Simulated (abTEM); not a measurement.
# Cu₃Pt seen along [001] in a scanning transmission electron microscope

Cu₃Pt (space group Pm3̄m, No. 221); a = 3.736 Å. Multislice simulation (abTEM) with 300 keV electrons focused to a probe of 25 mrad half-angle, through 30 Å of crystal along [001], with the atoms at rest. The potential is that of free atoms plus the change by bonding from a density by PBE in GPAW (a 450 eV cutoff and 6 × 6 × 6 k-points).

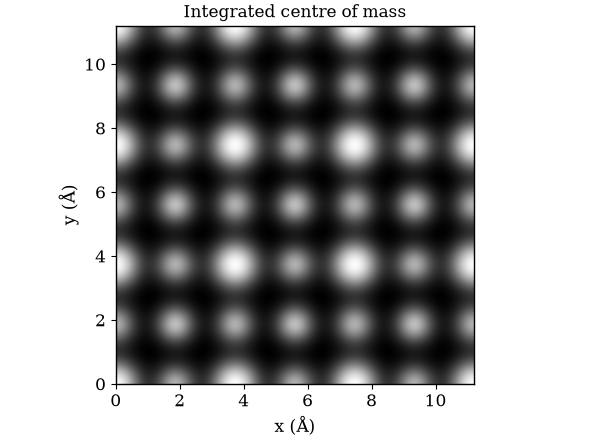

The integrated centre-of-mass signal is built from the deflection of the beam and is bright on the atoms; here the Pt column is the brightest and Cu the faintest of the columns.

The structure is taken as given: this run doesn't tell whether it is the form that the compound takes at room conditions.

The run (abTEM, STEM image, Cu3Pt) took 33 s on 1 thread of Arm Neoverse N1, shared host.
